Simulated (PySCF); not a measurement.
# Geometry relaxation of AlCl

AlCl, computed with RKS PBE0-D4/def2-TZVP, density fitting (PySCF 2.14.0).

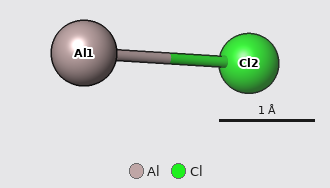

Fig. 1: The starting structure (ball-and-stick view, seen at an oblique angle; atoms are numbered from 1 in the order of the input). Sticks mark near contacts. Bond lengths as drawn: Al–Cl 2.15 Å.

Results in brief:

```tsv
quantity	value
outcome	converged
total energy	−19114.2935 eV
largest force (length of the vector) at the end	under 0.001 eV/Å
hardware	4 threads of INTEL XEON PLATINUM @ 2.10GHz, 23 GiB of memory available, shared host
wall time	3.9 s (CPU time 11 s)
peak memory	0.64 GiB
```

Input:
```python
import json, numpy as np
from pyscf import gto, scf, dft, mp, cc
EV, BOHR = 27.211386245988, 0.529177210903
mol = gto.M(atom="""
Al -1.248405 -2.272080 0.694016
Cl 0.297139 -2.040100 2.168369
""", basis="def2-tzvp", charge=0, spin=0, max_memory=7225, verbose=0)
def mean_field(mol, dm=None):
    mf = dft.RKS(mol, xc="pbe0").density_fit()
    mf.conv_tol = 1e-9; mf.grids.level = 4
    mf.kernel(dm0=dm)
    if not mf.converged: mf = mf.newton().run(mf.mo_coeff, mf.mo_occ)
    assert mf.converged
    return mf
def d4(mol):
    from pyscf.dispersion.dftd4 import DFTD4Dispersion
    real = gto.M(atom=[(mol.atom_pure_symbol(i), mol.atom_coord(i)) for i in range(2)], unit='B', charge=mol.charge, spin=None, basis='def2-svp', verbose=0)
    r = DFTD4Dispersion(real, xc="pbe0", atm=True).get_dispersion(grad=True); return r["energy"], r["gradient"]
def energy_and_gradient(mol, dm=None):
    mf = mean_field(mol, dm); e, g = d4(mol)
    return mf, (mf.e_tot + e) * EV, (mf.nuc_grad_method().kernel()[:2] + g) * EV / BOHR
out = {}
# rational-function steps on a BFGS-updated Hessian; the first Hessian (eV/A^2) comes from GFN2-xTB
H = np.load("h0.npy"); x = mol.atom_coords(unit="A").ravel(); dm = old = None; trust = 0.2; steps = []
for it in range(90):
    mol.set_geom_(x.reshape(-1, 3), unit="A"); mf, e, g = energy_and_gradient(mol, dm); g = g.ravel(); dm = mf.make_rdm1()
    print(f"relax step {it + 1}: E = {e:.6f} eV, largest force component {abs(g).max():.4f} eV/A", flush=True); steps.append([e, x.reshape(-1, 3).tolist(), (-g).reshape(-1, 3).tolist()])
    if abs(g).max() < 0.008: out['converged'] = True; break
    if old is not None:
        s, z = x - old[0], g - old[1]
        if s @ z > 1e-8: H = H + np.outer(z, z) / (s @ z) - np.outer(H @ s, H @ s) / (s @ H @ s)
        trust = max(0.03, trust / 2) if e > old[2] + 1e-4 else min(0.35, trust * 1.3)
    w, V = np.linalg.eigh(H); w = np.maximum(abs(w), 0.08); f = V.T @ g; M = np.diag(np.append(w, 0.0)); M[-1, :-1] = M[:-1, -1] = f
    dx = V @ (-f / (w - np.linalg.eigvalsh(M)[0])); big = np.linalg.norm(dx.reshape(-1, 3), axis=1).max(); dx *= min(1, trust / big)
    old = (x, g, e); x = x + dx
out.update(energy=e, forces=steps[-1][2], positions=steps[-1][1], steps=steps)
out['s2'] = mf.spin_square()[0]; out['nelec'] = mol.nelec
print(f"Total energy {out['energy']:.6f} eV, <S^2> {out['s2']:.4f}")
json.dump(out, open("out.json", "w"), default=float)
```

Run as:
```bash
OMP_NUM_THREADS=4 python run.py
```

Log:
```
relax step 1: E = -19114.293467 eV, largest force component 0.0225 eV/A
relax step 2: E = -19114.293500 eV, largest force component 0.0085 eV/A
relax step 3: E = -19114.293506 eV, largest force component 0.0001 eV/A
```

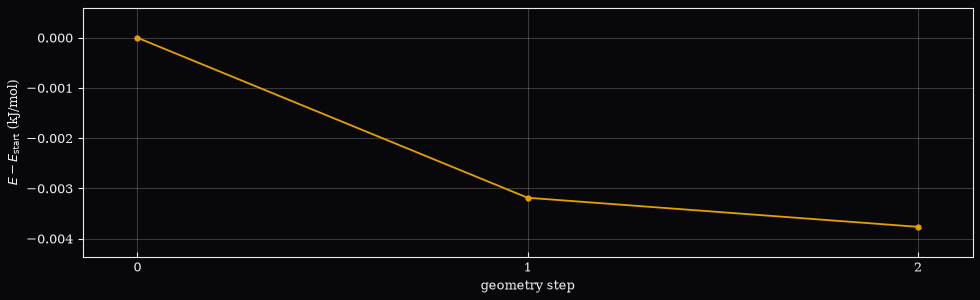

Fig. 2: Progress of the relaxation, step by step (the first geometry is step 0 here and step 1 in the log). After 2 geometry steps the energy has fallen by next to nothing (0.0 kJ/mol). The largest force component goes from 0.023 to under 0.0001 eV/Å. No atom moves by more than 0.005 Å after the best rigid fit.

```
Total energy -19114.293506 eV, <S^2> 0.0000
```

Trajectory as extended XYZ (Å, eV, eV/Å), 3 frames, from step=1 to step=3:
```
2
Properties=species:S:1:pos:R:3:forces:R:3 step=1 energy=-19114.29347
Al   -1.2484   -2.2721    0.6940    0.0225   0.0034   0.0215
Cl    0.2971   -2.0401    2.1684   -0.0225  -0.0035  -0.0215
2
Properties=species:S:1:pos:R:3:forces:R:3 step=2 energy=-19114.29350
Al   -1.2470   -2.2725    0.6952   -0.0085  -0.0013  -0.0080
Cl    0.2961   -2.0410    2.1672    0.0085   0.0012   0.0081
2
Properties=species:S:1:pos:R:3:forces:R:3 step=3 energy=-19114.29351
Al   -1.2471   -2.2730    0.6950    0.0000   0.0000   0.0000
Cl    0.2967   -2.0413    2.1676    0.0001  -0.0001   0.0000
```

Hardware: 4 threads of Intel Xeon Platinum 8581C. The machine was shared with other jobs.
